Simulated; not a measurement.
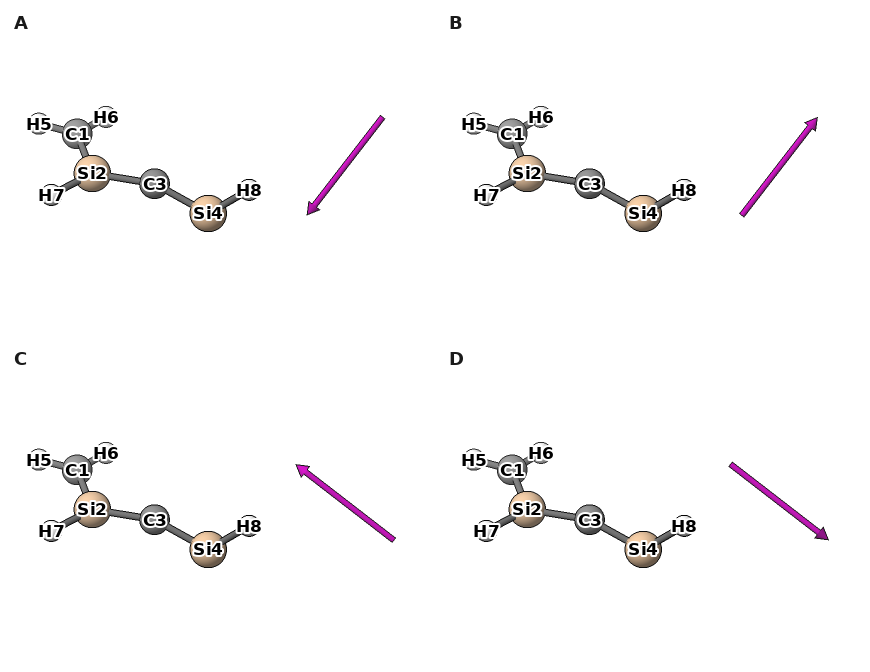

The same molecule four times, each with an arrow. Computed geometry: PBE-D4/def2-SVP optimisation. No frequency run is at hand to confirm it as a minimum. Method: RKS PBE-D4/def2-SVP.

Question: Which arrow points along the dipole moment, from the negative to the positive end?

Answer: D. The dipole moment is 0.32 D; it points from the side of H5 to the side of H8 (the outermost atoms at the two ends).

Time and hardware: the run behind this (8 atoms in its input) took 82 s on 2 threads of AMD EPYC 7571. The host was shared, so the time is rough. The program was a development build.
